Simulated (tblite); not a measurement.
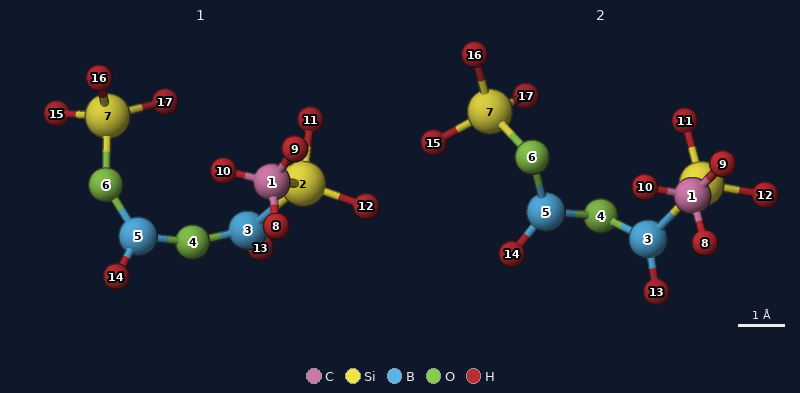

Two geometries of CH10B2O2Si2, drawn at one scale. One is the start of a relaxation, the other its converged end. Style: ball-and-stick. Shown at a tilt.

These are results of GFN2-xTB geometry optimisation, gas phase (tblite 0.8.0), not measurements. 

### Which of the two is the end point?

Structure 1 is the relaxed one. The atom that moves furthest after the best rigid fit is H13 (1.89 Å). Largest moves by element: H 1.89 Å, O 1.06 Å, B 0.82 Å, C 0.60 Å, Si 0.42 Å. Among the contacts that change: B3–O4 1.452 → 1.308 Å, O4–B5 1.450 → 1.316 Å, B5–O6 1.459 → 1.345 Å, O6–Si7 1.725 → 1.616 Å. Among the angles between lasting bonds that change: B3–O4–B5 106.6° → 162.4°, B5–O6–Si7 105.5° → 144.9°, B3–Si2–H12 109.6° → 116.3°. Among other motions, groups turn about Si2–B3 by about 105°, B5–O6 by about 95°, O6–Si7 by about 65°. After 198 geometry steps the energy has fallen by 218.2 kJ/mol. Cost: 2.6 s on 1 thread of Arm Neoverse N1 (shared host).
